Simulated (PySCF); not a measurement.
```xyz
21

C     2.0909    1.2371   -0.6150
C     1.4475    0.2181   -0.0604
C     2.1846   -0.8981    0.6165
Si   -0.4395    0.0117   -0.1293
C    -1.2495    1.6802   -0.5776
C    -0.9268    2.9016   -0.1883
F    -2.3531    1.5331   -1.3666
Si   -1.3039   -1.9119   -1.1933
O    -1.8020   -2.3479    0.3338
Si   -1.5013   -1.2675    1.5556
H     3.1678    1.3178   -0.5938
H     1.5680    2.0346   -1.1140
H     3.2620   -0.7688    0.5321
H     1.9183   -0.9399    1.6720
H     1.9093   -1.8533    0.1712
H    -1.4911    3.7700   -0.4876
H    -0.0732    3.0530    0.4444
H    -0.4038   -2.9781   -1.6351
H    -2.5013   -1.8826   -2.0259
H    -2.7992   -0.8943    2.1136
H    -0.7123   -1.9980    2.5474
```

Geometry: GFN2-xTB.

These are results of PBE0/pcSseg-1, SCF density, gas phase, non-relativistic in PySCF, not measurements.

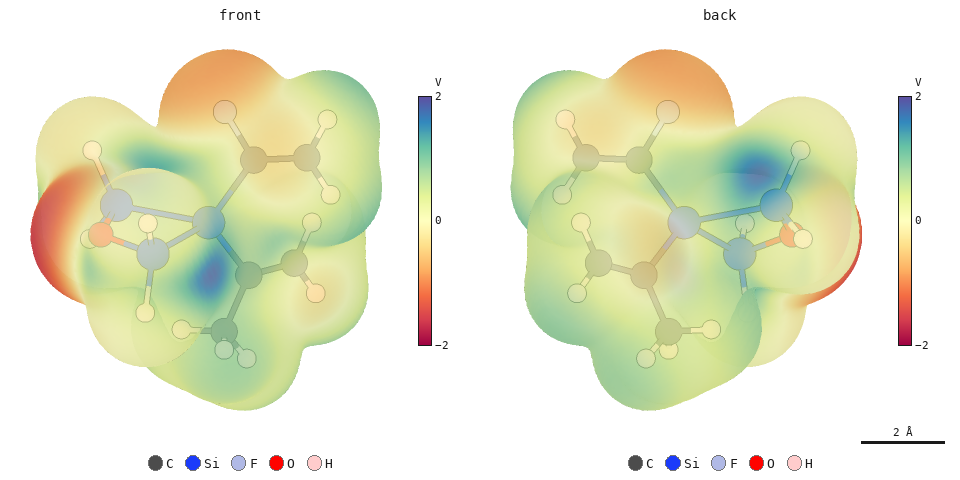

C$_{5}$H$_{11}$FOSi$_{3}$. The molecular electrostatic potential painted on the density surface at 0.002 e/bohr³, seen from the front and from behind; red is negative and blue positive.

**Which sites attract a positive test charge, and which a negative one?**

A positive charge is drawn to the negative regions and a negative charge to the positive ones. The most negative region (about −1.5 V, or −35 kcal/mol for a unit charge) lies over O9, the most positive (about +1.7 V, or +39 kcal/mol for a unit charge) over Si8 and Si10. O9 is a likely acceptor of a hydrogen bond.

**How polar is the molecule by this calculation?**

Its dipole moment is 2.98 D.

Cost: the PBE0/pcSseg-1 NMR shielding run behind this (21 atoms in its input) took 2.3 min (wall time) on one thread of Arm Neoverse N1, with a peak memory of 1.2 GiB. The host was shared, so the time is rough.
